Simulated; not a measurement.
# Geometry relaxation of Ge (part 1 of 2)

- system: Ge (disordered cell, 9 atoms in the cell)
- method: DFT PBE, scalar-relativistic, plane waves, PAW

The run did not end well. It belongs to a series of runs on one base structure; here: atoms packed at random at 1.08 times the crystal's volume, relaxed further on a centred mesh. Figures and captions count atoms from 1; the log counts them from 0 in places.

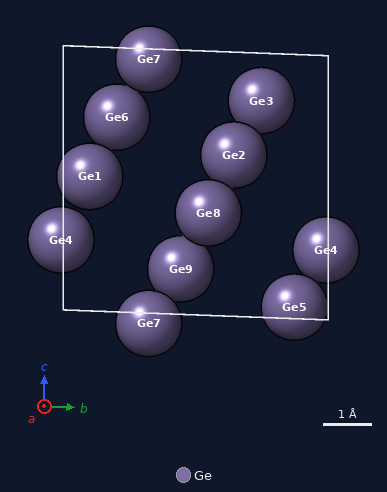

Fig. 1: The structure as given in the input (spheres-only view of the cell of the calculation, along the a axis; atoms are numbered from 1 in the order of the input).

Input:
```yaml
crystal:
  lattice:
    - [5.537188055, 0.2483190138, -0.1415536647]
    - [0.253145635, 5.5691595307, -0.1254815352]
    - [-0.1442899809, -0.1040260962, 5.5379871677]
  atoms:
    - { symbol: Ge, position: [0.6572986318, 0.1007328861, 0.5089506752] }
    - { symbol: Ge, position: [0.489484997, 0.6443527521, 0.6103935818] }
    - { symbol: Ge, position: [0.0666982095, 0.7483033497, 0.8204292483] }
    - { symbol: Ge, position: [0.1555334214, 0.9921010117, 0.2645572084] }
    - { symbol: Ge, position: [0.6279969151, 0.872782869, 0.0437352472] }
    - { symbol: Ge, position: [0.1798537614, 0.2022492325, 0.7367859058] }
    - { symbol: Ge, position: [0.7360672741, 0.3229885269, 0.9610876669] }
    - { symbol: Ge, position: [0.898336492, 0.5481547933, 0.3879695311] }
    - { symbol: Ge, position: [0.3119368496, 0.4438535864, 0.1722183992] }
  symmetry: { detect: false }
basis:
  ecutwfc: 420
kpoints:
  mp_grid: { grid: [4, 4, 4] }
hamiltonian:
  xc: pbe
scf:
  occupations: { method: gaussian, width: 0.1 }
  lower_state_search: "off"
output:
  forces: true
  stress: true
  eigenvalues: true
relax:
  adjacent_minimum: "off"
  f_tol: 0.04
  max_steps: 25
  cell: { stress_tol: 0.3 }
```

Launched with:
```bash
dft run input.yaml --threads 2 --pin off --max-ram 5120MiB --backend cpu --events-out ev --progress --plain --runs-dir out
```

Output:
```
Engine: dft, aarch64-unknown-linux-gnu
Pseudopotentials: kind: paw
Pseudopotential: Ge, paw, valence charge 14, recommended cutoff 420 eV (normal), Ge.paw
Functional definition: PBE
  parameter kappa = 0.804
  parameter beta = 0.06672455060314922
  exchange = pbe_x(kappa = kappa, mu = beta*pi^2/3)
  correlation = pbe_c(beta = beta)
Crystal: 9 atoms, lattice volume = 170.252 Å³
Basis set: ecut = 420 eV, 3341 PW (Γ), exchange–correlation on 80×80×80 points (8 copies of the dense FFT grid, shifted against one another)
Bands: 76, of which v1, the nominal top of the filled ones, is band 63 counted from 1 (62 counted from 0)
Symmetry: 1 space group operations
k-points: 36 of 64 (time reversal used)
Non-local potential: Ge, projectors of the file, l = 0: 2, l = 1: 2, l = 2: 3, l = 3: 1
PAW form: soft (Blöchl's): semilocal exchange-correlation on the pseudo side does not see the compensation charge
PAW one-centre angular grid: Ge, 590 points (default); XC on 64 Gauss nodes
Initial density: superposition of atomic densities (neutral atoms: chi_scale 0, normalization atom), corrected by the library's trained network
Initial wavefunctions: pseudopotential atomic-orbital guess
Functional: x = pbe(κ = 0.804, μ = 0.2195149727645171), c = pbe(β = 0.06672455060314922)
SCF iter   1: F=—  HF=-38651.827910 eV  |F-HF|=—  |Δ(HF+E_count)|=         —  Δρ=1.33e-3  dr2=2.93e-3  ethr=1.77e-3  ⟨swp⟩=5.5  Hψ=9482  notcnv=0  defer=4
preconditioner: auto → Kerker (q_TF=auto, 2.595 Å⁻¹)  [metal: Δε(μ)=0.022 eV  Ē_g=22.075 eV  σ=0.100 eV  W_gap=0.12  n_scr=50 (ndim 8)  ℏωp=31.9 eV  f_vac=0.000  D(μ)=4.58/eV (n_scr^D=26)]
SCF iter   2: F=—  HF=-38651.825191 eV  |F-HF|=—  |Δ(HF+E_count)|=   2.72e-3  Δρ=8.08e-4  dr2=1.17e-3  ethr=2.33e-6  ⟨swp⟩=3.0  Hψ=5437  notcnv=0  defer=7
SCF iter   3: F=—  HF=-38651.825487 eV  |F-HF|=—  |Δ(HF+E_count)|=   2.97e-4  Δρ=3.77e-4  dr2=1.55e-4  ethr=9.25e-7  ⟨swp⟩=2.0  Hψ=4818  notcnv=0  defer=7
SCF iter   4: F=—  HF=-38651.825302 eV  |F-HF|=—  |Δ(HF+E_count)|=   1.86e-4  Δρ=1.23e-4  dr2=2.07e-5  ethr=1.23e-7  ⟨swp⟩=2.0  Hψ=4818  notcnv=0  defer=7
SCF iter   5: F=—  HF=-38651.825302 eV  |F-HF|=—  |Δ(HF+E_count)|=   1.19e-9  Δρ=3.19e-5  dr2=2.42e-6  ethr=1.64e-8  ⟨swp⟩=2.0  Hψ=4817  notcnv=0  defer=7
SCF iter   6: F=—  HF=-38651.825301 eV  |F-HF|=—  |Δ(HF+E_count)|=   4.80e-7  Δρ=9.51e-6  dr2=2.17e-7  ethr=1.92e-9  ⟨swp⟩=2.0  Hψ=4806  notcnv=0  defer=7
SCF iter   7: F=-38651.825301 eV  HF=-38651.825301 eV  |F-HF|=6.70e-8  |Δ(HF+E_count)|=   9.23e-8  Δρ=6.72e-6  dr2=4.52e-8  ethr=7.94e-11  ⟨swp⟩=7.5  Hψ=10503  notcnv=0
SCF 1 converged in 7 iterations: F = -38651.825301 eV  dr2 = 4.52e-8
  greatest PAW one-centre occupation: 0.998 electrons in one spin orbital (limit 2), on the Ge atom at site 0 (counted from 0), in its partial waves of l = 2
relax step   1: F+E_penalty+E_count = -38651.82530097 eV  Δ(F+E_penalty+E_count) = +0.000e0 eV  max|allowed force component| = 1.540e-1 eV/Å  Δτ_max = 0.0000 Å  P = +2.397 GPa  Ω = 170.252 Å³  (7 SCF iters, dr2 threshold 1.00e-7 eV, accepted)
Crystal: 9 atoms, lattice volume = 180.143 Å³
Basis set: ecut = 420 eV, 3539 PW (Γ), exchange–correlation on 80×80×80 points (8 copies of the dense FFT grid, shifted against one another)
Initial density: handed on by an earlier stage of this run
Initial wavefunctions: those handed on with the density
iter 1 solved again at ethr=1.08e-5 eV; its pass at ethr=3.10e-3 eV (dr2=1.36e-2 eV) is discarded
SCF iter   1: F=—  HF=-38651.943585 eV  |F-HF|=—  |Δ(HF+E_count)|=         —  Δρ=2.79e-3  dr2=1.43e-2  ethr=1.08e-5  ⟨swp⟩=3.0  Hψ=14592  notcnv=0
preconditioner: auto → Kerker (q_TF=auto, 2.570 Å⁻¹)  [metal: Δε(μ)=0.034 eV  Ē_g=21.937 eV  σ=0.100 eV  W_gap=0.19  n_scr=52 (ndim 8)  ℏωp=31.1 eV  f_vac=0.000  D(μ)=3.04/eV (n_scr^D=18)]
SCF iter   2: F=—  HF=-38651.942272 eV  |F-HF|=—  |Δ(HF+E_count)|=   1.31e-3  Δρ=1.72e-3  dr2=5.95e-3  ethr=1.08e-5  ⟨swp⟩=1.0  Hψ=2736  notcnv=0
SCF iter   3: F=—  HF=-38651.941303 eV  |F-HF|=—  |Δ(HF+E_count)|=   9.68e-4  Δρ=2.49e-4  dr2=9.55e-5  ethr=4.72e-6  ⟨swp⟩=2.0  Hψ=3249  notcnv=0
SCF iter   4: F=—  HF=-38651.941262 eV  |F-HF|=—  |Δ(HF+E_count)|=   4.11e-5  Δρ=1.24e-4  dr2=2.33e-5  ethr=7.58e-8  ⟨swp⟩=2.0  Hψ=4735  notcnv=0
SCF iter   5: F=—  HF=-38651.941263 eV  |F-HF|=—  |Δ(HF+E_count)|=   1.15e-6  Δρ=3.57e-5  dr2=2.94e-6  ethr=1.85e-8  ⟨swp⟩=2.0  Hψ=4562  notcnv=0
SCF iter   6: F=-38651.941263 eV  HF=-38651.941263 eV  |F-HF|=2.34e-7  |Δ(HF+E_count)|=   1.16e-7  Δρ=8.91e-6  dr2=2.05e-7  ethr=7.14e-10  ⟨swp⟩=5.3  Hψ=9882  notcnv=0
SCF 2 converged in 6 iterations: F = -38651.941263 eV  dr2 = 2.05e-7
relax step   2: F+E_penalty+E_count = -38651.94126311 eV  Δ(F+E_penalty+E_count) = -1.160e-1 eV  max|allowed force component| = 7.624e-2 eV/Å  Δτ_max = 0.0741 Å  P = -1.260 GPa  Ω = 180.143 Å³  energy of the carried Pulay correction = -2.032e-3 eV  (6 SCF iters, dr2 threshold 9.00e-7 eV, accepted)
[... from here on the SCF iterations and repeated set-up lines of each step are left out, up to the last step ...]
SCF 3 converged in 5 iterations: F = -38651.968825 eV  dr2 = 5.04e-7
relax step   3: F+E_penalty+E_count = -38651.96882511 eV  Δ(F+E_penalty+E_count) = -2.756e-2 eV  max|allowed force component| = 7.957e-2 eV/Å  Δτ_max = 0.0259 Å  P = -0.553 GPa  Ω = 178.189 Å³  energy of the carried Pulay correction = -1.640e-3 eV  (5 SCF iters, dr2 threshold 9.00e-7 eV, accepted)
SCF 4 converged in 7 iterations: F = -38652.012569 eV  dr2 = 1.83e-7
relax step   4: F+E_penalty+E_count = -38652.01256941 eV  Δ(F+E_penalty+E_count) = -4.374e-2 eV  max|allowed force component| = 9.692e-2 eV/Å  Δτ_max = 0.2000 Å  P = +0.453 GPa  Ω = 176.595 Å³  energy of the carried Pulay correction = -1.317e-3 eV  (7 SCF iters, dr2 threshold 9.00e-7 eV, accepted)
SCF 5 converged in 7 iterations: F = -38652.052199 eV  dr2 = 1.39e-7
relax step   5: F+E_penalty+E_count = -38652.05219864 eV  Δ(F+E_penalty+E_count) = -3.963e-2 eV  max|allowed force component| = 1.576e-1 eV/Å  Δτ_max = 0.1999 Å  P = +0.803 GPa  Ω = 177.461 Å³  energy of the carried Pulay correction = -1.493e-3 eV  (7 SCF iters, dr2 threshold 9.00e-7 eV, accepted)
SCF 6 converged in 7 iterations: F = -38652.098424 eV  dr2 = 8.48e-7
relax step   6: F+E_penalty+E_count = -38652.09842436 eV  Δ(F+E_penalty+E_count) = -4.623e-2 eV  max|allowed force component| = 2.483e-1 eV/Å  Δτ_max = 0.1966 Å  P = +0.421 GPa  Ω = 180.320 Å³  energy of the carried Pulay correction = -2.068e-3 eV  (7 SCF iters, dr2 threshold 9.00e-7 eV, accepted)
SCF 7 converged in 7 iterations: F = -38652.144414 eV  dr2 = 6.24e-7
relax step   7: F+E_penalty+E_count = -38652.14441416 eV  Δ(F+E_penalty+E_count) = -4.599e-2 eV  max|allowed force component| = 2.265e-1 eV/Å  Δτ_max = 0.1080 Å  P = -1.057 GPa  Ω = 184.177 Å³  energy of the carried Pulay correction = -2.829e-3 eV  (7 SCF iters, dr2 threshold 9.00e-7 eV, accepted)
SCF 8 converged in 8 iterations: F = -38652.241808 eV  dr2 = 2.09e-7
relax step   8: F+E_penalty+E_count = -38652.24180796 eV  Δ(F+E_penalty+E_count) = -9.739e-2 eV  max|allowed force component| = 8.313e-2 eV/Å  Δτ_max = 0.2000 Å  P = +0.185 GPa  Ω = 182.062 Å³  energy of the carried Pulay correction = -2.413e-3 eV  (8 SCF iters, dr2 threshold 9.00e-7 eV, accepted)
SCF 9 converged in 7 iterations: F = -38652.236943 eV  dr2 = 1.37e-7
relax step   9: F+E_penalty+E_count = -38652.23694321 eV  Δ(F+E_penalty+E_count) = +4.865e-3 eV  max|allowed force component| = 9.783e-2 eV/Å  Δτ_max = 0.2000 Å  P = -0.291 GPa  Ω = 184.035 Å³  energy of the carried Pulay correction = -2.801e-3 eV  (7 SCF iters, dr2 threshold 9.00e-7 eV, rejected (line search))
SCF 10 converged in 10 iterations: F = -38652.264124 eV  dr2 = 3.38e-10
relax step  10: F+E_penalty+E_count = -38652.26412404 eV  Δ(F+E_penalty+E_count) = -2.232e-2 eV  max|allowed force component| = 1.251e-1 eV/Å  Δτ_max = 0.0872 Å  P = -0.278 GPa  Ω = 183.592 Å³  energy of the carried Pulay correction = -2.714e-3 eV  (10 SCF iters, accepted)
SCF 11 converged in 6 iterations: F = -38652.269828 eV  dr2 = 5.70e-7
relax step  11: F+E_penalty+E_count = -38652.26982796 eV  Δ(F+E_penalty+E_count) = -5.704e-3 eV  max|allowed force component| = 7.140e-2 eV/Å  Δτ_max = 0.1000 Å  P = -0.158 GPa  Ω = 182.768 Å³  energy of the carried Pulay correction = -2.553e-3 eV  (6 SCF iters, dr2 threshold 9.00e-7 eV, accepted)
SCF 12 converged in 7 iterations: F = -38652.281493 eV  dr2 = 2.31e-7
relax step  12: F+E_penalty+E_count = -38652.28149252 eV  Δ(F+E_penalty+E_count) = -1.166e-2 eV  max|allowed force component| = 1.254e-1 eV/Å  Δτ_max = 0.1500 Å  P = +0.278 GPa  Ω = 182.538 Å³  energy of the carried Pulay correction = -2.507e-3 eV  (7 SCF iters, dr2 threshold 9.00e-7 eV, accepted)
SCF 13 converged in 7 iterations: F = -38652.340527 eV  dr2 = 7.07e-7
relax step  13: F+E_penalty+E_count = -38652.34052705 eV  Δ(F+E_penalty+E_count) = -5.903e-2 eV  max|allowed force component| = 8.482e-2 eV/Å  Δτ_max = 0.2000 Å  P = +0.147 GPa  Ω = 183.458 Å³  energy of the carried Pulay correction = -2.688e-3 eV  (7 SCF iters, dr2 threshold 9.00e-7 eV, accepted)
SCF 14 converged in 8 iterations: F = -38652.339692 eV  dr2 = 6.00e-8
relax step  14: F+E_penalty+E_count = -38652.33969173 eV  Δ(F+E_penalty+E_count) = +8.353e-4 eV  max|allowed force component| = 4.505e-1 eV/Å  Δτ_max = 0.1991 Å  P = +0.341 GPa  Ω = 184.479 Å³  energy of the carried Pulay correction = -2.887e-3 eV  (8 SCF iters, dr2 threshold 4.50e-7 eV, rejected (line search))
SCF 15 converged in 9 iterations: F = -38652.374959 eV  dr2 = 2.62e-9
relax step  15: F+E_penalty+E_count = -38652.37495929 eV  Δ(F+E_penalty+E_count) = -3.443e-2 eV  max|allowed force component| = 9.134e-2 eV/Å  Δτ_max = 0.0995 Å  P = +0.143 GPa  Ω = 184.130 Å³  energy of the carried Pulay correction = -2.819e-3 eV  (9 SCF iters, accepted)
SCF 16 converged in 7 iterations: F = -38652.408075 eV  dr2 = 7.11e-8
relax step  16: F+E_penalty+E_count = -38652.40807498 eV  Δ(F+E_penalty+E_count) = -3.312e-2 eV  max|allowed force component| = 9.536e-2 eV/Å  Δτ_max = 0.0967 Å  P = +0.049 GPa  Ω = 185.343 Å³  energy of the carried Pulay correction = -3.055e-3 eV  (7 SCF iters, dr2 threshold 5.21e-7 eV, accepted)
SCF 17 converged in 7 iterations: F = -38652.454083 eV  dr2 = 1.98e-7
relax step  17: F+E_penalty+E_count = -38652.45408337 eV  Δ(F+E_penalty+E_count) = -4.601e-2 eV  max|allowed force component| = 7.360e-2 eV/Å  Δτ_max = 0.1462 Å  P = +0.028 GPa  Ω = 186.773 Å³  energy of the carried Pulay correction = -3.332e-3 eV  (7 SCF iters, dr2 threshold 5.68e-7 eV, accepted)
SCF 18 converged in 8 iterations: F = -38652.503362 eV  dr2 = 1.22e-7
relax step  18: F+E_penalty+E_count = -38652.50336223 eV  Δ(F+E_penalty+E_count) = -4.928e-2 eV  max|allowed force component| = 7.904e-2 eV/Å  Δτ_max = 0.1948 Å  P = -0.102 GPa  Ω = 189.098 Å³  energy of the carried Pulay correction = -3.776e-3 eV  (8 SCF iters, dr2 threshold 3.39e-7 eV, accepted)
SCF 19 converged in 8 iterations: F = -38652.553762 eV  dr2 = 1.98e-7
relax step  19: F+E_penalty+E_count = -38652.55376173 eV  Δ(F+E_penalty+E_count) = -5.040e-2 eV  max|allowed force component| = 1.900e-1 eV/Å  Δτ_max = 0.2000 Å  P = +0.140 GPa  Ω = 191.780 Å³  energy of the carried Pulay correction = -4.281e-3 eV  (8 SCF iters, dr2 threshold 9.00e-7 eV, accepted)
SCF 20 converged in 8 iterations: F = -38652.576501 eV  dr2 = 2.86e-7
relax step  20: F+E_penalty+E_count = -38652.57650135 eV  Δ(F+E_penalty+E_count) = -2.274e-2 eV  max|allowed force component| = 1.570e-1 eV/Å  Δτ_max = 0.1948 Å  P = -0.104 GPa  Ω = 194.547 Å³  energy of the carried Pulay correction = -4.795e-3 eV  (8 SCF iters, dr2 threshold 9.00e-7 eV, accepted)
SCF 21 converged in 7 iterations: F = -38652.581497 eV  dr2 = 3.35e-7
relax step  21: F+E_penalty+E_count = -38652.58149723 eV  Δ(F+E_penalty+E_count) = -4.996e-3 eV  max|allowed force component| = 2.337e-1 eV/Å  Δτ_max = 0.1499 Å  P = +0.081 GPa  Ω = 192.546 Å³  energy of the carried Pulay correction = -4.425e-3 eV  (7 SCF iters, dr2 threshold 9.00e-7 eV, accepted)
SCF 22 converged in 8 iterations: F = -38652.608505 eV  dr2 = 3.05e-7
relax step  22: F+E_penalty+E_count = -38652.60850507 eV  Δ(F+E_penalty+E_count) = -2.701e-2 eV  max|allowed force component| = 1.084e-1 eV/Å  Δτ_max = 0.2000 Å  P = +0.244 GPa  Ω = 193.721 Å³  energy of the carried Pulay correction = -4.643e-3 eV  (8 SCF iters, dr2 threshold 9.00e-7 eV, accepted)
SCF 23 converged in 7 iterations: F = -38652.616342 eV  dr2 = 3.36e-7
relax step  23: F+E_penalty+E_count = -38652.61634211 eV  Δ(F+E_penalty+E_count) = -7.837e-3 eV  max|allowed force component| = 7.276e-2 eV/Å  Δτ_max = 0.1010 Å  P = -0.330 GPa  Ω = 194.253 Å³  energy of the carried Pulay correction = -4.741e-3 eV  (7 SCF iters, dr2 threshold 9.00e-7 eV, accepted)
SCF 24 converged in 7 iterations: F = -38652.623584 eV  dr2 = 2.25e-7
relax step  24: F+E_penalty+E_count = -38652.62358384 eV  Δ(F+E_penalty+E_count) = -7.242e-3 eV  max|allowed force component| = 7.586e-2 eV/Å  Δτ_max = 0.0796 Å  P = -0.167 GPa  Ω = 194.089 Å³  energy of the carried Pulay correction = -4.711e-3 eV  (7 SCF iters, dr2 threshold 6.28e-7 eV, accepted)
Crystal: 9 atoms, lattice volume = 193.536 Å³
Basis set: ecut = 420 eV, 3777 PW (Γ), exchange–correlation on 80×80×80 points (8 copies of the dense FFT grid, shifted against one another)
iter 1 solved again at ethr=2.98e-6 eV; its pass at ethr=3.10e-3 eV (dr2=3.75e-3 eV) is discarded
SCF iter   1: F=—  HF=-38652.629006 eV  |F-HF|=—  |Δ(HF+E_count)|=         —  Δρ=1.83e-3  dr2=3.72e-3  ethr=2.98e-6  ⟨swp⟩=1.9  Hψ=12019  notcnv=0
preconditioner: auto → Kerker (q_TF=auto, 2.540 Å⁻¹)  [metal: Δε(μ)=0.033 eV  Ē_g=22.148 eV  σ=0.100 eV  W_gap=0.18  n_scr=50 (ndim 8)  ℏωp=30.0 eV  f_vac=0.002  D(μ)=4.65/eV (n_scr^D=26)]
SCF iter   2: F=—  HF=-38652.628777 eV  |F-HF|=—  |Δ(HF+E_count)|=   2.28e-4  Δρ=1.07e-3  dr2=1.52e-3  ethr=2.95e-6  ⟨swp⟩=1.0  Hψ=2736  notcnv=0
SCF iter   3: F=—  HF=-38652.628661 eV  |F-HF|=—  |Δ(HF+E_count)|=   1.16e-4  Δρ=1.67e-4  dr2=5.35e-5  ethr=1.21e-6  ⟨swp⟩=3.0  Hψ=5073  notcnv=0
SCF iter   4: F=—  HF=-38652.628661 eV  |F-HF|=—  |Δ(HF+E_count)|=   2.05e-7  Δρ=8.46e-5  dr2=1.51e-5  ethr=4.24e-8  ⟨swp⟩=2.0  Hψ=5005  notcnv=0
SCF iter   5: F=—  HF=-38652.628662 eV  |F-HF|=—  |Δ(HF+E_count)|=   1.37e-6  Δρ=2.64e-5  dr2=2.91e-6  ethr=1.20e-8  ⟨swp⟩=3.0  Hψ=5063  notcnv=0
SCF iter   6: F=—  HF=-38652.628661 eV  |F-HF|=—  |Δ(HF+E_count)|=   1.29e-6  Δρ=7.65e-6  dr2=2.43e-7  ethr=2.31e-9  ⟨swp⟩=2.0  Hψ=3282  notcnv=0
SCF iter   7: F=—  HF=-38652.628661 eV  |F-HF|=—  |Δ(HF+E_count)|=   4.88e-8  Δρ=3.71e-6  dr2=3.22e-8  ethr=1.93e-10  ⟨swp⟩=2.0  Hψ=4981  notcnv=0
SCF iter   8: F=—  HF=-38652.628661 eV  |F-HF|=—  |Δ(HF+E_count)|=   1.49e-8  Δρ=1.65e-6  dr2=7.88e-9  ethr=2.55e-11  ⟨swp⟩=2.0  Hψ=5008  notcnv=0
SCF iter   9: F=-38652.628661 eV  HF=-38652.628661 eV  |F-HF|=1.53e-10  |Δ(HF+E_count)|=   1.70e-9  Δρ=5.35e-7  dr2=1.09e-9  ethr=2.57e-12  ⟨swp⟩=4.2  Hψ=9859  notcnv=0
SCF 25 converged in 9 iterations: F = -38652.628661 eV  dr2 = 1.09e-9
relax step  25: F+E_penalty+E_count = -38652.62866108 eV  Δ(F+E_penalty+E_count) = -5.077e-3 eV  max|allowed force component| = 3.878e-2 eV/Å  Δτ_max = 0.0407 Å  P = -0.176 GPa  Ω = 193.536 Å³  energy of the carried Pulay correction = -4.609e-3 eV  (9 SCF iters, accepted)
```

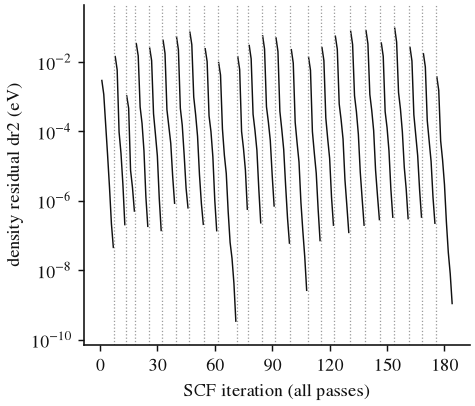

Fig. 2: Convergence of the self-consistent field: density residual dr2 against the SCF iteration. The dotted lines part the SCF passes of the relaxation: geometry steps, rejected trials and re-solves on a re-selected basis. The 25 passes take 5 to 10 iterations each, 184 in all.

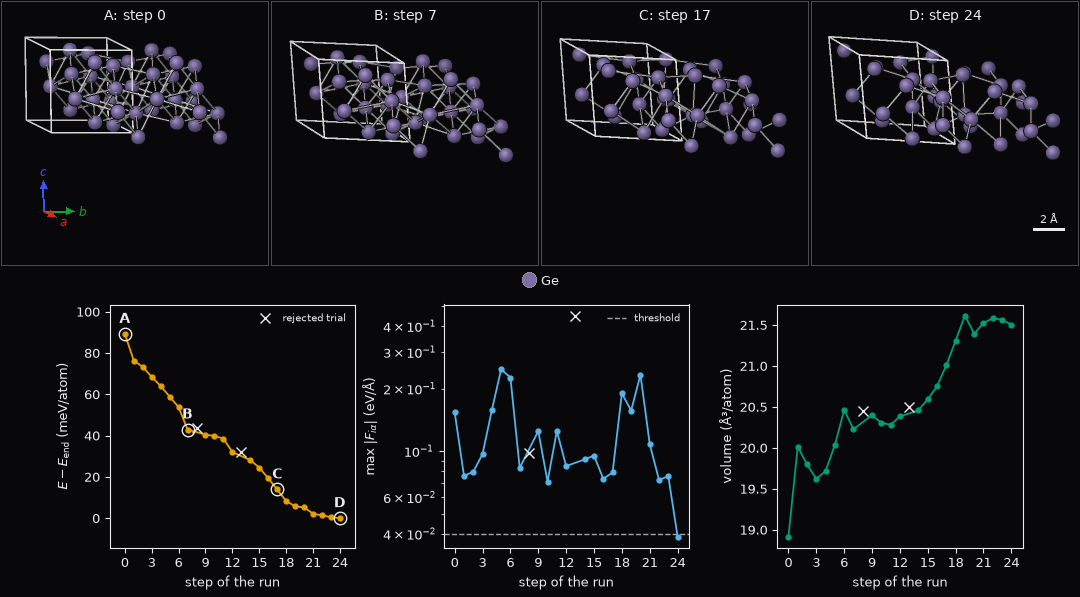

Fig. 3: Frames of the relaxation (ball-and-stick view of the cell of the calculation, repeated 2 × 2 × 1, seen slightly off an axis) above the curves, on which the letters mark them (the first geometry is step 0 here and step 1 in the log).

The PBE cell relaxation behind this (9 atoms in its input) was stopped at its time limit after 9.9 min of wall time on 2 threads of Arm Neoverse V2, with a peak memory of 0.64 GiB. The host was shared with other jobs. The program was a development build.
